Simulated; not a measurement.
**RuAu: a trial structure relaxed**

Aim: relax RuAu from this start, CoO type (I4/mmm, No. 139), and see where it ends.

Program: an electronic-structure code. Level of theory: DFT PBE, scalar-relativistic, plane waves, PAW. These are calculated values, not measurements.

**1. The structure to begin with**

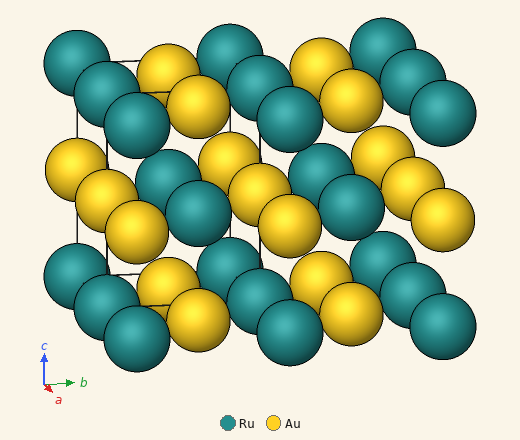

Start, viewed slightly off an axis; ruthenium teal, gold amber. 2×2×1 cells are drawn. Atoms on the faces are drawn again on the opposite ones. The cell drawn here is the conventional one.

As a file:

```cif
data_structure
_symmetry_space_group_name_H-M 'P 1'
_symmetry_Int_Tables_number 1
_cell_length_a 3.6398
_cell_length_b 3.6398
_cell_length_c 3.6398
_cell_angle_alpha 119.605
_cell_angle_beta 119.605
_cell_angle_gamma 90.686
_cell_volume 34.30
loop_
_atom_site_label
_atom_site_type_symbol
_atom_site_fract_x
_atom_site_fract_y
_atom_site_fract_z
_atom_site_occupancy
Ru1 Ru 0.00000 0.00000 0.00000 1
Au1 Au 0.50000 0.50000 0.00000 1
```

**2. Quick check of gap, pressure and forces**

Input file input.yaml:

```yaml
crystal:
  lattice:
    - [-1.8307448527, 1.8307448527, 2.5582470936]
    - [1.8307448527, -1.8307448527, 2.5582470936]
    - [1.8307448527, 1.8307448527, -2.5582470936]
  atoms:
    - { symbol: Ru, position: [0.0, 0.0, 0.0] }
    - { symbol: Au, position: [0.5, 0.5, 0.0] }
basis:
  ecutwfc: 420
kpoints:
  mp_grid: { grid: [8, 8, 8] }
hamiltonian:
  xc: pbe
scf:
  occupations: { method: gaussian, width: 0.1 }
  lower_state_search: "off"
output:
  forces: true
  stress: true
  eigenvalues: true
```

The run is started by

```bash
$ dft run input.yaml --threads 1 --pin off --max-ram 2560MiB --backend cpu --events-out ev --progress --plain --runs-dir out
```

The log of the run (excerpt; [...] marks lines left out):

```text
Warning: RAYON_NUM_THREADS=1 ignored (pool sized by the plan → 1); use --threads N
[...]
Pseudopotentials: kind: paw
Pseudopotential: Ru, paw, valence charge 16, recommended cutoff 420 eV (normal), Ru.paw
Pseudopotential: Au, paw, valence charge 19, recommended cutoff 420 eV (normal), Au.paw
Functional definition: PBE
[...]
Crystal: 2 atoms, lattice volume = 34.297 Å³
Basis set: ecut = 420 eV, 645 PW (Γ), exchange–correlation on 50×50×50 points (8 copies of the dense FFT grid, shifted against one another)
Bands: 22, of which v1, the nominal top of the filled ones, is band 18 counted from 1 (17 counted from 0)
Symmetry: 16 space group operations
Space group: I4/mmm (ITA 139), of the structure as read, at distance tolerance 3.2e-5 Å
k-points: 59 of 512
[...]
SCF iter   1: F=—  HF=-19025.435234 eV  |F-HF|=—  |Δ(HF+E_count)|=         —  Δρ=1.42e-2  dr2=4.55e-2  ethr=1.77e-3  ⟨swp⟩=4.6  Hψ=4942  notcnv=0
[...]
SCF iter   6: F=-19025.429649 eV  HF=-19025.429649 eV  |F-HF|=9.51e-9  |Δ(HF+E_count)|=   5.93e-8  Δρ=1.66e-5  dr2=9.36e-8  ethr=2.86e-10  ⟨swp⟩=3.6  Hψ=5540  notcnv=0
[...]
SCF converged after 6 iterations
Free energy (F): -19025.429649 eV
[...]
E sigma→0 (E₀):  -19025.424633 eV
Entropy (-TS):   -0.010032 eV (-5.016 meV/atom)
Fermi energy:    18.864810 eV
[...]
--- Forces (eV/Å), atoms counted from 1 ---
  atom   1  Ru     0.00000000     0.00000000    -0.00000000
  atom   2  Au     0.00000000     0.00000000    -0.00000000
[...]
--- Stress (GPa, compression-positive) ---
        9.897749       0.000000       0.000000
        0.000000       9.897749      -0.000000
        0.000000      -0.000000      15.328970
  P = ⅓ Tr σ = 11.7082 GPa (117.082 kbar)
--- Band table (eV; the first three rows and the last of 59) ---
  k-point 0: bands = ["-87.1575", "-53.1987", "-38.5855", "-38.5635", "-38.5635", "-23.2335", "-23.2142", "-23.2142", "10.7169", "12.4946", "12.5704", "13.1668", "13.1668", "13.2909", "19.2648", "19.3221", "19.3221", "20.8892", "21.0155", "28.4805", "29.2651", "29.2651"]
[...]
```

It took 1.1 s on 1 thread of Intel Xeon 6975P-C (Granite Rapids), shared host; peak memory 0.37 GiB.

Read-out: pressure 11.7 GPa, largest force 0.00 eV/Å, gap on this mesh none (metal). With stress or forces this large, a rough relaxation on a coarse mesh goes ahead of the careful one.

**3. A loose first relaxation**

Edit input.yaml of step 2 so:

```diff
@@ -11,3 +11,3 @@
 kpoints:
-  mp_grid: { grid: [8, 8, 8] }
+  mp_grid: { grid: [6, 6, 6] }
 hamiltonian:
@@ -21 +21,6 @@
   eigenvalues: true
+relax:
+  adjacent_minimum: "off"
+  f_tol: 0.04
+  max_steps: 70
+  cell: { stress_tol: 0.4 }
```

The run is started by

```bash
$ dft run input.yaml --threads 1 --pin off --max-ram 2560MiB --backend cpu --events-out ev --progress --plain --runs-dir out
```

The log of the run:

```text
Warning: RAYON_NUM_THREADS=1 ignored (pool sized by the plan → 1); use --threads N
Engine: dft, x86_64-unknown-linux-gnu
[... 4 set-up lines as earlier in the session ...]
  parameter kappa = 0.804
  parameter beta = 0.06672455060314922
  exchange = pbe_x(kappa = kappa, mu = beta*pi^2/3)
  correlation = pbe_c(beta = beta)
Crystal: 2 atoms, lattice volume = 34.297 Å³
Basis set: ecut = 420 eV, 645 PW (Γ), exchange–correlation on 50×50×50 points (8 copies of the dense FFT grid, shifted against one another)
Bands: 22, of which v1, the nominal top of the filled ones, is band 18 counted from 1 (17 counted from 0)
[... 2 set-up lines as earlier in the session ...]
k-points: 30 of 216
Non-local potential: Ru, projectors of the file, l = 0: 3, l = 1: 2, l = 2: 2, l = 3: 1
Non-local potential: Au, projectors of the file, l = 0: 3, l = 1: 2, l = 2: 2, l = 3: 1
PAW form: soft (Blöchl's): semilocal exchange-correlation on the pseudo side does not see the compensation charge
PAW one-centre angular grid: Ru, 590 points (default); XC on 64 Gauss nodes
PAW one-centre angular grid: Au, 590 points (default); XC on 64 Gauss nodes
Initial density: superposition of atomic densities (neutral atoms: chi_scale 0, normalization atom), corrected by the library's trained network
Initial wavefunctions: pseudopotential atomic-orbital guess
Functional: x = pbe(κ = 0.804, μ = 0.2195149727645171), c = pbe(β = 0.06672455060314922)
SCF iter   1: F=—  HF=-19025.412618 eV  |F-HF|=—  |Δ(HF+E_count)|=         —  Δρ=1.09e-2  dr2=5.76e-2  ethr=1.77e-3  ⟨swp⟩=4.8  Hψ=2512  notcnv=0
preconditioner: auto → Kerker (q_TF=auto, 2.738 Å⁻¹)  [metal: Δε(μ)=0.006 eV  Ē_g=8.294 eV  σ=0.100 eV  W_gap=0.03  n_scr=14 (ndim 8)  ℏωp=27.6 eV  f_vac=0.000  D(μ)=5.71/eV (n_scr^D=112)]
SCF iter   2: F=—  HF=-19025.407883 eV  |F-HF|=—  |Δ(HF+E_count)|=   4.73e-3  Δρ=5.44e-3  dr2=1.46e-2  ethr=1.65e-4  ⟨swp⟩=1.0  Hψ=900  notcnv=0
SCF iter   3: F=—  HF=-19025.405877 eV  |F-HF|=—  |Δ(HF+E_count)|=   2.01e-3  Δρ=9.11e-4  dr2=3.03e-4  ethr=4.19e-5  ⟨swp⟩=1.3  Hψ=678  notcnv=0
SCF iter   4: F=—  HF=-19025.405889 eV  |F-HF|=—  |Δ(HF+E_count)|=   1.22e-5  Δρ=2.51e-4  dr2=1.71e-5  ethr=8.65e-7  ⟨swp⟩=2.4  Hψ=1141  notcnv=0
SCF iter   5: F=—  HF=-19025.405908 eV  |F-HF|=—  |Δ(HF+E_count)|=   1.96e-5  Δρ=7.59e-5  dr2=2.07e-6  ethr=4.88e-8  ⟨swp⟩=2.5  Hψ=1146  notcnv=0
SCF iter   6: F=—  HF=-19025.405908 eV  |F-HF|=—  |Δ(HF+E_count)|=   8.07e-9  Δρ=1.84e-5  dr2=1.22e-7  ethr=5.93e-9  ⟨swp⟩=2.2  Hψ=963  notcnv=0
SCF iter   7: F=-19025.405908 eV  HF=-19025.405908 eV  |F-HF|=1.70e-9  |Δ(HF+E_count)|=   3.33e-8  Δρ=4.22e-6  dr2=5.59e-9  ethr=2.86e-10  ⟨swp⟩=4.4  Hψ=2201  notcnv=0
SCF 1 converged in 7 iterations: F = -19025.405908 eV  dr2 = 5.59e-9
relax step   1: F+E_penalty+E_count = -19025.40590849 eV  Δ(F+E_penalty+E_count) = +0.000e0 eV  max|allowed force component| = 1.546e-28 eV/Å  Δτ_max = 0.0000 Å  P = +11.987 GPa  Ω = 34.297 Å³  (7 SCF iters, dr2 threshold 1.00e-7 eV, accepted)
Crystal: 2 atoms, lattice volume = 38.514 Å³
Basis set: ecut = 420 eV, 749 PW (Γ), exchange–correlation on 50×50×50 points (8 copies of the dense FFT grid, shifted against one another)
Initial density: handed on by an earlier stage of this run
Initial wavefunctions: those handed on with the density
iter 1 solved again at ethr=9.10e-4 eV; its pass at ethr=3.10e-3 eV (dr2=3.18e-1 eV) is discarded
SCF iter   1: F=—  HF=-19025.502946 eV  |F-HF|=—  |Δ(HF+E_count)|=         —  Δρ=2.15e-2  dr2=3.23e-1  ethr=9.10e-4  ⟨swp⟩=1.0  Hψ=3424  notcnv=0
preconditioner: auto → Kerker (q_TF=auto, 2.685 Å⁻¹)  [metal: Δε(μ)=0.046 eV  Ē_g=7.618 eV  σ=0.100 eV  W_gap=0.25  n_scr=14 (ndim 8)  ℏωp=26.1 eV  f_vac=0.000  D(μ)=8.34/eV (n_scr^D=168)]
SCF iter   2: F=—  HF=-19025.463882 eV  |F-HF|=—  |Δ(HF+E_count)|=   3.91e-2  Δρ=1.07e-2  dr2=8.23e-2  ethr=9.10e-4  ⟨swp⟩=1.5  Hψ=677  notcnv=0
SCF iter   3: F=—  HF=-19025.450389 eV  |F-HF|=—  |Δ(HF+E_count)|=   1.35e-2  Δρ=1.89e-3  dr2=1.15e-3  ethr=2.35e-4  ⟨swp⟩=1.1  Hψ=705  notcnv=0
SCF iter   4: F=—  HF=-19025.450503 eV  |F-HF|=—  |Δ(HF+E_count)|=   1.14e-4  Δρ=5.96e-4  dr2=7.70e-5  ethr=3.28e-6  ⟨swp⟩=2.1  Hψ=1318  notcnv=0
SCF iter   5: F=—  HF=-19025.450507 eV  |F-HF|=—  |Δ(HF+E_count)|=   3.43e-6  Δρ=2.65e-4  dr2=1.60e-5  ethr=2.20e-7  ⟨swp⟩=2.0  Hψ=1151  notcnv=0
SCF iter   6: F=—  HF=-19025.450508 eV  |F-HF|=—  |Δ(HF+E_count)|=   7.82e-7  Δρ=6.33e-5  dr2=1.79e-6  ethr=4.56e-8  ⟨swp⟩=1.0  Hψ=658  notcnv=0
SCF iter   7: F=—  HF=-19025.450508 eV  |F-HF|=—  |Δ(HF+E_count)|=   3.69e-7  Δρ=2.58e-5  dr2=2.10e-7  ethr=5.12e-9  ⟨swp⟩=2.0  Hψ=937  notcnv=0
SCF iter   8: F=-19025.450508 eV  HF=-19025.450508 eV  |F-HF|=5.64e-9  |Δ(HF+E_count)|=   1.33e-8  Δρ=6.17e-6  dr2=1.15e-8  ethr=5.71e-10  ⟨swp⟩=4.1  Hψ=2104  notcnv=0
SCF 2 converged in 8 iterations: F = -19025.450508 eV  dr2 = 1.15e-8
relax step   2: F+E_penalty+E_count = -19025.45050796 eV  Δ(F+E_penalty+E_count) = -4.460e-2 eV  max|allowed force component| = 7.147e-29 eV/Å  Δτ_max = 0.0000 Å  P = -6.514 GPa  Ω = 38.514 Å³  energy of the carried Pulay correction = -1.664e-3 eV  (8 SCF iters, dr2 threshold 2.00e-7 eV, accepted)
Crystal: 2 atoms, lattice volume = 36.920 Å³
Basis set: ecut = 420 eV, 725 PW (Γ), exchange–correlation on 50×50×50 points (8 copies of the dense FFT grid, shifted against one another)
iter 1 solved again at ethr=1.00e-4 eV; its pass at ethr=3.10e-3 eV (dr2=3.52e-2 eV) is discarded
SCF iter   1: F=—  HF=-19025.495924 eV  |F-HF|=—  |Δ(HF+E_count)|=         —  Δρ=7.39e-3  dr2=3.51e-2  ethr=1.00e-4  ⟨swp⟩=1.0  Hψ=3328  notcnv=0
preconditioner: auto → Kerker (q_TF=auto, 2.704 Å⁻¹)  [metal: Δε(μ)=0.004 eV  Ē_g=7.737 eV  σ=0.100 eV  W_gap=0.02  n_scr=14 (ndim 8)  ℏωp=26.6 eV  f_vac=0.000  D(μ)=6.61/eV (n_scr^D=112)]
SCF iter   2: F=—  HF=-19025.491578 eV  |F-HF|=—  |Δ(HF+E_count)|=   4.35e-3  Δρ=3.78e-3  dr2=9.44e-3  ethr=1.00e-4  ⟨swp⟩=1.0  Hψ=660  notcnv=0
SCF iter   3: F=—  HF=-19025.489965 eV  |F-HF|=—  |Δ(HF+E_count)|=   1.61e-3  Δρ=6.29e-4  dr2=1.34e-4  ethr=2.70e-5  ⟨swp⟩=1.6  Hψ=714  notcnv=0
SCF iter   4: F=—  HF=-19025.489969 eV  |F-HF|=—  |Δ(HF+E_count)|=   3.67e-6  Δρ=1.56e-4  dr2=6.35e-6  ethr=3.83e-7  ⟨swp⟩=2.1  Hψ=1149  notcnv=0
SCF iter   5: F=—  HF=-19025.489970 eV  |F-HF|=—  |Δ(HF+E_count)|=   1.46e-6  Δρ=4.88e-5  dr2=1.05e-6  ethr=1.82e-8  ⟨swp⟩=2.1  Hψ=1170  notcnv=0
SCF iter   6: F=-19025.489970 eV  HF=-19025.489970 eV  |F-HF|=1.51e-8  |Δ(HF+E_count)|=   5.67e-9  Δρ=1.31e-5  dr2=7.27e-8  ethr=5.71e-10  ⟨swp⟩=5.3  Hψ=2800  notcnv=0
SCF 3 converged in 6 iterations: F = -19025.489970 eV  dr2 = 7.27e-8
relax step   3: F+E_penalty+E_count = -19025.48997046 eV  Δ(F+E_penalty+E_count) = -3.946e-2 eV  max|allowed force component| = 1.893e-29 eV/Å  Δτ_max = 0.0000 Å  P = -1.049 GPa  Ω = 36.920 Å³  energy of the carried Pulay correction = -1.060e-3 eV  (6 SCF iters, dr2 threshold 2.00e-7 eV, accepted)
Crystal: 2 atoms, lattice volume = 36.666 Å³
iter 1 solved again at ethr=2.33e-6 eV; its pass at ethr=3.10e-3 eV (dr2=8.14e-4 eV) is discarded
SCF iter   1: F=—  HF=-19025.491124 eV  |F-HF|=—  |Δ(HF+E_count)|=         —  Δρ=1.26e-3  dr2=9.79e-4  ethr=2.33e-6  ⟨swp⟩=2.2  Hψ=3252  notcnv=0
preconditioner: auto → Kerker (q_TF=auto, 2.707 Å⁻¹)  [metal: Δε(μ)=0.014 eV  Ē_g=7.771 eV  σ=0.100 eV  W_gap=0.08  n_scr=14 (ndim 8)  ℏωp=26.7 eV  f_vac=0.000  D(μ)=6.76/eV (n_scr^D=112)]
SCF iter   2: F=—  HF=-19025.491013 eV  |F-HF|=—  |Δ(HF+E_count)|=   1.11e-4  Δρ=6.19e-4  dr2=2.45e-4  ethr=2.33e-6  ⟨swp⟩=1.0  Hψ=660  notcnv=0
SCF iter   3: F=—  HF=-19025.490967 eV  |F-HF|=—  |Δ(HF+E_count)|=   4.57e-5  Δρ=1.09e-4  dr2=5.96e-6  ethr=7.01e-7  ⟨swp⟩=1.1  Hψ=663  notcnv=0
SCF iter   4: F=—  HF=-19025.490958 eV  |F-HF|=—  |Δ(HF+E_count)|=   8.67e-6  Δρ=3.35e-5  dr2=3.38e-7  ethr=1.70e-8  ⟨swp⟩=2.5  Hψ=967  notcnv=0
iter 5 did not close the SCF: its close was put off for the readings that it lacked (scf_convergence_deferred on its scf_iter line)
SCF iter   5: F=-19025.490958 eV  HF=-19025.490958 eV  |F-HF|=2.92e-9  |Δ(HF+E_count)|=   1.37e-8  Δρ=8.55e-6  dr2=3.02e-8  ethr=9.67e-10  ⟨swp⟩=2.5  Hψ=1182  notcnv=0
SCF iter   6: F=-19025.490958 eV  HF=-19025.490958 eV  |F-HF|=4.91e-10  |Δ(HF+E_count)|=   4.71e-9  Δρ=2.07e-6  dr2=1.45e-9  ethr=8.63e-11  ⟨swp⟩=2.0  Hψ=2117  notcnv=0
SCF 4 converged in 6 iterations: F = -19025.490958 eV  dr2 = 1.45e-9
relax step   4: F+E_penalty+E_count = -19025.49095824 eV  Δ(F+E_penalty+E_count) = -9.878e-4 eV  max|allowed force component| = 2.051e-29 eV/Å  Δτ_max = 0.0000 Å  P = -0.031 GPa  Ω = 36.666 Å³  energy of the carried Pulay correction = -9.617e-4 eV  (6 SCF iters, dr2 threshold 2.00e-7 eV, accepted)
Initial wavefunctions: pseudopotential atomic-orbital guess (no wavefunctions were taken with the density)
iter 1 solved again at ethr=3.33e-8 eV; its pass at ethr=3.10e-3 eV (dr2=1.17e-5 eV) is discarded
SCF iter   1: F=—  HF=-19025.491467 eV  |F-HF|=—  |Δ(HF+E_count)|=         —  Δρ=3.95e-4  dr2=2.51e-6  ethr=3.33e-8  ⟨swp⟩=3.0  Hψ=4501  notcnv=0
preconditioner: auto → Kerker (q_TF=auto, 2.707 Å⁻¹)  [metal: Δε(μ)=0.019 eV  Ē_g=7.778 eV  σ=0.100 eV  W_gap=0.11  n_scr=14 (ndim 8)  ℏωp=26.7 eV  f_vac=0.000  D(μ)=6.81/eV (n_scr^D=112)]
SCF iter   2: F=—  HF=-19025.491647 eV  |F-HF|=—  |Δ(HF+E_count)|=   1.80e-4  Δρ=2.02e-4  dr2=6.55e-7  ethr=7.18e-9  ⟨swp⟩=1.0  Hψ=660  notcnv=0
SCF iter   3: F=—  HF=-19025.491709 eV  |F-HF|=—  |Δ(HF+E_count)|=   6.16e-5  Δρ=9.35e-6  dr2=5.65e-9  ethr=1.87e-9  ⟨swp⟩=3.0  Hψ=1185  notcnv=0
iter 4 did not close the SCF: its close was put off for the readings that it lacked (scf_convergence_deferred on its scf_iter line)
SCF iter   4: F=-19025.491709 eV  HF=-19025.491709 eV  |F-HF|=1.16e-10  |Δ(HF+E_count)|=   8.83e-8  Δρ=7.87e-7  dr2=1.26e-10  ethr=1.61e-11  ⟨swp⟩=2.0  Hψ=886  notcnv=0
iter 5 did not close the SCF: its close was put off for the readings that it lacked (scf_convergence_deferred on its scf_iter line)
SCF iter   5: F=-19025.491709 eV  HF=-19025.491709 eV  |F-HF|=1.09e-11  |Δ(HF+E_count)|=  1.42e-10  Δρ=2.40e-7  dr2=1.70e-11  ethr=1.00e-12  ⟨swp⟩=2.0  Hψ=689  notcnv=0
SCF iter   6: F=-19025.491709 eV  HF=-19025.491709 eV  |F-HF|=3.64e-12  |Δ(HF+E_count)|=  1.46e-11  Δρ=5.57e-8  dr2=1.69e-12  ethr=1.00e-12  ⟨swp⟩=2.0  Hψ=1765  notcnv=0
SCF 5 converged in 6 iterations: F = -19025.491709 eV  dr2 = 1.69e-12
relax step   5: F+E_penalty+E_count = -19025.49170896 eV  Δ(F+E_penalty+E_count) = -7.507e-4 eV  max|allowed force component| = 2.998e-29 eV/Å  Δτ_max = 0.0000 Å  P = -0.055 GPa  Ω = 36.666 Å³  stress off target by 8.89e-2 GPa  SCF on the basis re-selected at this cell (its energy is not comparable with the rows above)  (6 SCF iters)
basis re-selected at this cell: Δ(F+E_penalty+E_count) = -7.507e-4 eV, ΔP = -0.024 GPa vs the last step (what re-selecting the basis moved, of the pressure what is left beyond the Pulay correction that the steps carried, after the strain that the cell walked since its last selection, with what the two solves' SCF thresholds leave and, on support functions, any second-order correction that the steps lacked; it is no measure of the basis error at this ecutwfc). This SCF's stress stands 8.89e-2 GPa from its target on what of the cell is left free (relax.cell.stress_tol is 4.00e-1 GPa) and its largest allowed force component is 3.00e-29 eV/Å (relax.f_tol is 4.00e-2 eV/Å): within both
SCF converged after 6 iterations
Free energy (F): -19025.491709 eV
Harris-Foulkes:  -19025.491709 eV  (|F-HF|=3.64e-12)
Internal energy: -19025.457666 eV  (E = F + TS)
E sigma→0 (E₀):  -19025.474687 eV
Entropy (-TS):   -0.034043 eV (-17.021 meV/atom)
Fermi energy:    17.251176 eV
--- Per-component energies (eV) ---
  E_band       = -409.598926
  E_kinetic    = 1117.864035
  E_local      = -3571.216886  (includes V_loc(G=0)·N_el)
  E_nonlocal   = 418.243316
  E_hartree    = 1360.525933
  E_xc         = -416.782659
  E_vxc        = -511.996644  (∫ρ·V_xc dr)
  E_paw        = -13167.397480  (= ΣΔE_a)
  E_vpaw       = -583.545875  (= ΣTr[D̂ρ^β])
  E_aug_tail   = 0.001226  (compensation charges beyond the density's cutoff)
  E_ewald      = -4766.695151
  E_smearing   = -0.034043  (= −TS)
  E_closure    = 0.000000  (closes the sum)
  Σ components = -19025.491709   (vs F -19025.491709, Δ=0.00e0)
--- Forces (eV/Å), atoms counted from 1 ---
  atom   1  Ru     0.00000000     0.00000000    -0.00000000
  atom   2  Au    -0.00000000    -0.00000000     0.00000000
  max |Σ_I F_I| component: 4.10e-29 eV/Å
--- Stress (GPa, compression-positive) ---
       -0.038014       0.000000      -0.000000
        0.000000      -0.038014      -0.000000
        0.000000      -0.000000      -0.088911
  P = ⅓ Tr σ = -0.0550 GPa (-0.550 kbar)
--- Band table (eV; the first three rows and the last of 30) ---
  k-point 0: bands = ["-88.5424", "-54.7593", "-39.9462", "-39.9462", "-39.9459", "-24.7690", "-24.7690", "-24.7686", "9.5984", "11.4061", "11.4071", "12.0357", "12.0373", "12.0373", "17.6026", "17.6026", "17.6033", "19.0728", "19.0744", "27.0058", "27.1576", "27.1578"]
  k-point 1: bands = ["-88.5423", "-54.7589", "-39.9471", "-39.9468", "-39.9468", "-24.7810", "-24.7714", "-24.7711", "10.2528", "11.5228", "11.8177", "11.9994", "12.4878", "12.4892", "17.1624", "17.1631", "17.1901", "17.5944", "19.0559", "25.8548", "25.8548", "26.9075"]
  k-point 2: bands = ["-88.5422", "-54.7579", "-39.9510", "-39.9489", "-39.9486", "-24.7923", "-24.7761", "-24.7758", "11.2891", "11.4102", "11.7640", "13.1502", "13.3845", "13.3851", "15.4985", "16.7715", "16.7719", "17.6053", "19.0259", "23.3005", "23.3008", "24.0634"]
  k-point 29: bands = ["-88.5422", "-54.7573", "-39.9543", "-39.9499", "-39.9499", "-24.7912", "-24.7783", "-24.7783", "11.2195", "11.6254", "11.8883", "12.7981", "13.7080", "13.7080", "16.8229", "17.1240", "17.1240", "17.6209", "19.0149", "21.7702", "21.7702", "21.8137"]
--- Relaxed structure (4 steps of the walk, 4 accepted, 1 SCFs on fresh bases) ---
  F+E_penalty+E_count = -19025.49170896 eV   max|allowed force component| = 2.998e-29 eV/Å   (the final SCF, on the basis selected at the relaxed cell)
  cell:  # Å, volume = 36.6656 Å³
    - [-1.8643878173349155, 1.8643878173349155, 2.6370970991134626]
    - [1.8643878173349155, -1.8643878173349155, 2.6370970991134626]
    - [1.8643878173349155, 1.8643878173349155, -2.6370970991134626]
  atoms:
    - { symbol: Ru, position: [-9.033966392512728e-34, -9.025635335795882e-34, 8.363160981651682e-37] }
    - { symbol: Au, position: [0.49999999999999994, 0.49999999999999994, -4.1505364896275036e-35] }
```

Wall time 4.1 s (1 thread of Intel Xeon 6975P-C (Granite Rapids), shared host); peak memory 0.36 GiB.

Relaxation path:

| step | energy from step 1 (eV/cell) | largest force component (eV/Å) | pressure (GPa) | volume (Å³) |
| --- | --- | --- | --- | --- |
| 1 | 0.0000 | 0.0000 | 11.99 | 34.30 |
| 2 | -0.0446 | 0.0000 | -6.51 | 38.51 |
| 3 | -0.0841 | 0.0000 | -1.05 | 36.92 |
| 4 | -0.0850 | 0.0000 | -0.03 | 36.67 |
| 5 | -0.0858 | 0.0000 | -0.05 | 36.67 |

Step 1 is the start. Step 5 repeats the geometry before it on a plane-wave basis chosen anew for that cell, so its energy need not be comparable with the rows above.

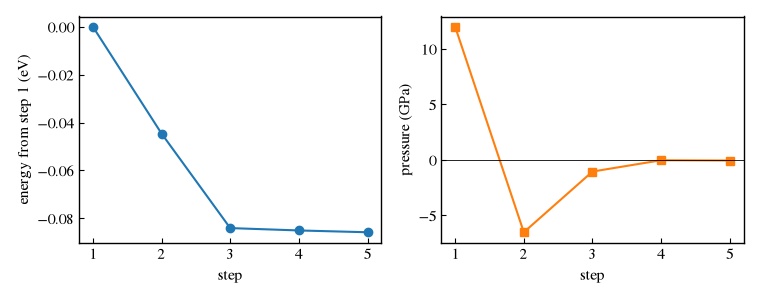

Energy and pressure along the relaxation.

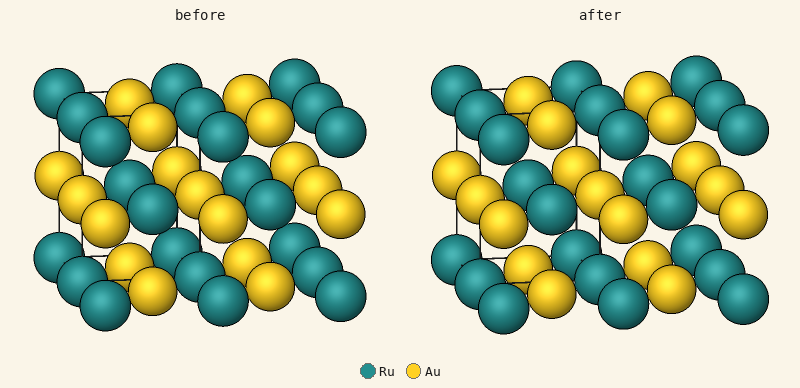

The structure before (left) and after (right) the relaxation, drawn at the same scale. The change is too small to see at this scale.

Lengths and angles in the start's conventional setting:

|  | before | after | change |
| --- | --- | --- | --- |
| a (Å) | 3.661 | 3.729 | +1.8 % |
| b (Å) | 3.661 | 3.729 | +1.8 % |
| c (Å) | 5.116 | 5.274 | +3.1 % |
| volume (Å³/atom) | 17.15 | 18.33 | +6.9 % |
| shortest distance (Å) | 2.558 | 2.637 | +3.1 % |
| space group (0.01 Å) | I4/mmm | Fm-3m | changed |

[end of part 1 of 2]
